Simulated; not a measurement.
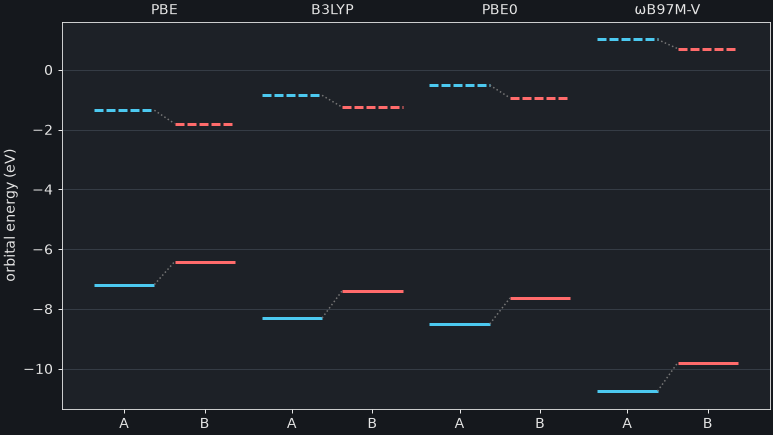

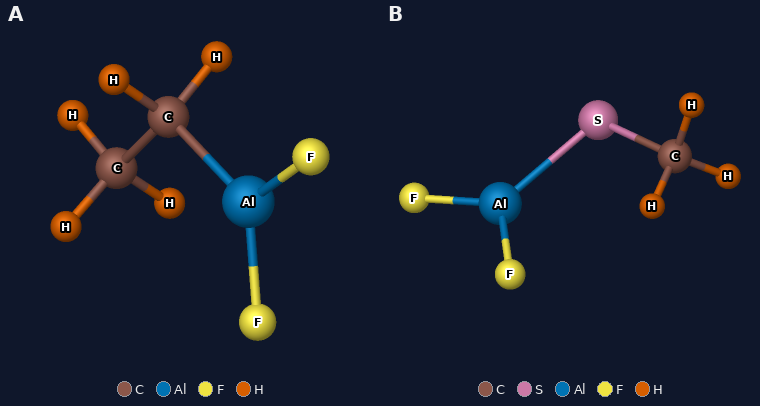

One change: A, C₂H₅AlF₂ (SMILES C[CH2][Al]([F])[F]), becomes B, CH₃AlF₂S (SMILES C[S][Al]([F])[F]). C₂H₅ on Al is replaced by CH₃S (bound through S). HOMO (solid) and LUMO (dashed) computed in def2-TZVPP at PBE0-D4/def2-TZVP geometries, both minima by their frequencies, gas phase. Empty levels above zero depend strongly on the basis.

> What does the change do to HOMO and LUMO?

PBE: the HOMO rises by 0.76 eV, the LUMO falls by 0.44 eV, and the separation goes from 5.83 to 4.62 eV. B3LYP: the HOMO rises by 0.92 eV, the LUMO falls by 0.40 eV, and the separation goes from 7.45 to 6.14 eV. PBE0: the HOMO rises by 0.87 eV, the LUMO falls by 0.42 eV, and the separation goes from 7.99 to 6.70 eV. ωB97M-V: the HOMO rises by 0.95 eV, the LUMO falls by 0.31 eV, and the separation goes from 11.77 to 10.51 eV.

> Do the functionals agree on the effect?

They agree on the direction for both levels; the HOMO shift lies between 0.76 and 0.95 eV and the LUMO shift between −0.44 and −0.31 eV, while the separations themselves differ by up to 5.9 eV between functionals.

Caveats: one conformer of each flexible molecule.
